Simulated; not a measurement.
# Run report: MnC3, single-point calculation

MnC3 (4 atoms in the cell), set up with DFT, PBE, plane waves, PAW, Ueff = 4 eV on Mn f.

The structure was made by a generator, so it may or may not be a known phase.

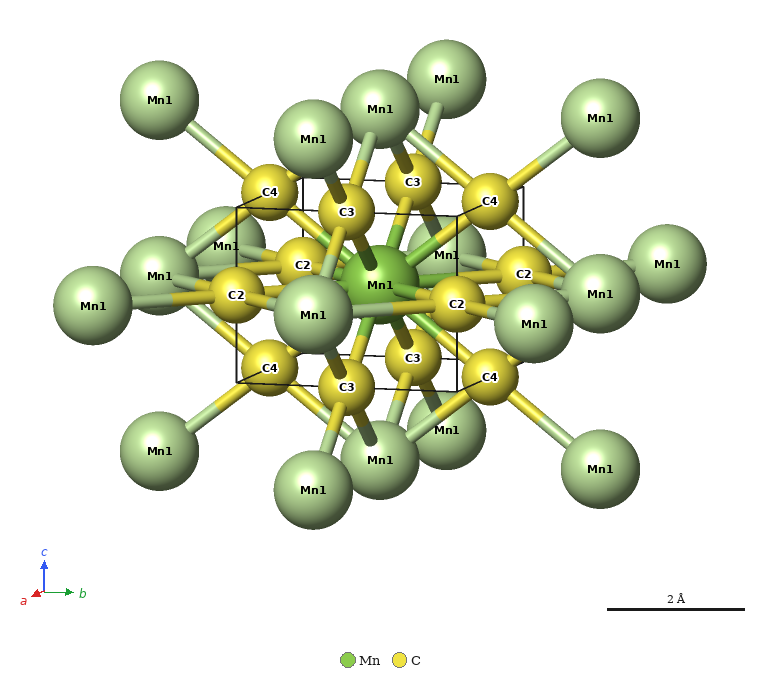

Figure 1. The structure (ball-and-stick view of the cell of the calculation, seen slightly off an axis; neighbours outside the cell are drawn fainter; atoms are numbered from 1 in the order of the input).

Input:
```yaml
crystal:
  lattice:
    - [3.3707303162, 0.0, 0.0]
    - [0.0, 3.3707303162, 0.0]
    - [0.0, 0.0, 2.5921954442]
  atoms:
    - { symbol: Mn, position: [0.5, 0.5, 0.5], spin: 0.98 }
    - { symbol: C, position: [0.0, 0.0, 0.5] }
    - { symbol: C, position: [0.0, 0.5, 0.0] }
    - { symbol: C, position: [0.5, 0.0, 0.0] }
basis:
  ecutwfc: 420
kpoints:
  mp_grid: { grid: [14, 14, 18] }
hamiltonian:
  xc: pbe
  hubbard: { sites: [{ species: Mn, l: f, u_eff: 4.0 }] }
scf:
  occupations: { method: gaussian, width: 0.1 }
  max_iter: 100
output:
  forces: true
  eigenvalues: true
  stress: true
magnetization:
  spin_polarized: true
```

Launched with:
```bash
dft run input.yaml --threads 1 --pin off --max-ram 2560MiB --backend cpu --events-out ev --progress --plain --runs-dir out
```

What the program printed:
```
Error: inconsistent input (hamiltonian.hubbard.sites[].l, hamiltonian.hubbard.sites[].shell): the file of Mn doesn't list 4f, and it can't be added: PBE doesn't bind the shell 4f of the free atom, whose level lies at +1.09 eV. Type an atom or ion with it (hamiltonian.pseudopotentials.projection_atoms), take another file or name another shell
```

Outcome:

```tsv
quantity	value
outcome	refused by the program
space group (tolerance 0.01 Å)	P4/mmm (123)
hardware	1 thread of Intel Xeon @ 2.70GHz, 189 GiB of memory available, shared host
```

This input holds a deliberate fault: a U on a shell that isn't there (`hamiltonian.hubbard`). The program refused the input: “inconsistent input (hamiltonian.hubbard.sites[].l, hamiltonian.hubbard.sites[].shell): the file of Mn doesn't list 4f, and it can't be added: PBE doesn't bind the shell 4f of the free atom, whose level lies at +1.09 eV …”

Cost: the run behind this (4 atoms in its input) lasted 0.18 s of wall time on one thread of Intel Xeon at 2.7 GHz. The machine was shared, and the program was a development build.
